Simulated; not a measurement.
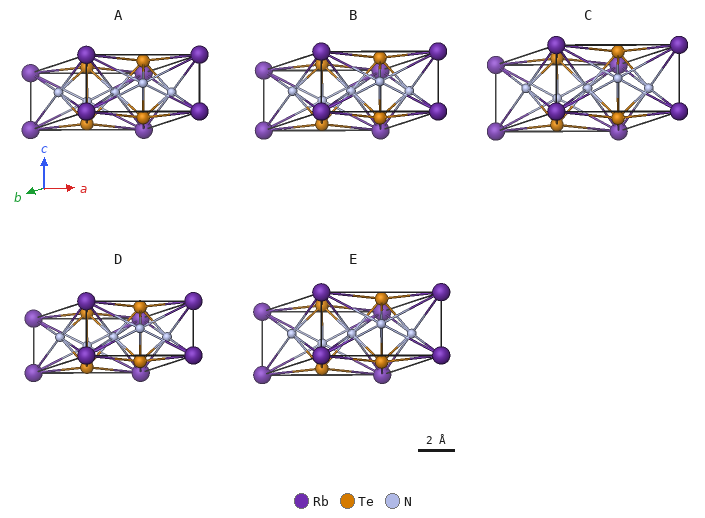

5 geometries from one relaxation of crystalline RbTe2N3 (built on the YB2Ru3-191 type type), in shuffled order. The picture is a ball-and-stick view of the cell of the calculation, seen from a free direction.

Computed with DFT, PBEsol, plane waves, PAW. Set-up: plane-wave cutoff 420 eV; k-point mesh 6 × 6 × 6; occupations fermi dirac; smearing width 0.03 eV; no spin polarisation; cell and atoms relaxed; force threshold 0.01 eV/Å; at most 120 steps.

Order the frames from highest to lowest energy.

Answer. C, E, B, A, D. They are steps 0, 1, 2, 3, 9, at +847 meV per atom, +571 meV per atom, +312 meV per atom, +103 meV per atom relative to the last. After 7 accepted moves (9 points after the start) the energy has fallen by 847 meV per atom. All forces vanish by symmetry, so only the cell relaxes. The pressure goes from −15.83 to 0.01 GPa. At 2 points the geometry stayed and the basis and grid were re-selected for the new cell (energy shift of 3.2 meV per atom at most each time). No atom moves by more than 0.005 Å relative to the cell. Cell: a = b 6.890 → 6.011 Å (−12.8 %), c 3.802 → 3.105 Å (−18.3 %). Volume −37.8 %. Near-neighbour distances that change, for instance: Rb–Rb 3.802 → 3.105 Å, Te–Te 3.802 → 3.105 Å, N–Rb 3.935 → 3.383 Å, Te–Te 3.978 → 3.470 Å. The space group stays P6/mmm (No. 191). Cost: 28 s on 2 threads of Arm Neoverse V2, on a shared host, peak memory 0.48 GiB.
